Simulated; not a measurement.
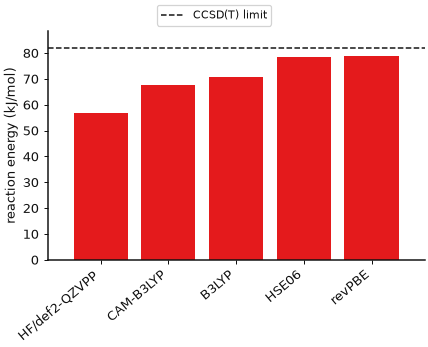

Electronic reaction energy of B₂H₃OBr (BB(O)Br) + H₂ ([H][H]) → B₂H₄O (BBO) + HBr (Br) (SMILES in brackets) at several levels (functionals in def2-TZVPP unless a basis is named), isolated molecules at PBE0-D4 triple-zeta geometries, minima by their frequencies, no zero-point or thermal terms. The line is frozen-core CCSD(T) at the basis limit (MP2 extrapolated from triple and quadruple zeta, plus CCSD(T) less MP2 in a smaller set).

Question: Which level comes closest to the line (CCSD(T) limit), and which misses most?

Answer: Closest revPBE (79.0 kJ/mol), against 81.9 kJ/mol; farthest HF/def2-QZVPP (57.0 kJ/mol).

Question: What range do the values span, the line included?

Answer: From 57.0 kJ/mol (HF/def2-QZVPP) to 81.9 kJ/mol (CCSD(T) limit).

Caveats: no scalar relativity up to krypton; outer-core shells are correlated without core-valence functions, which makes the correlated values less sure.
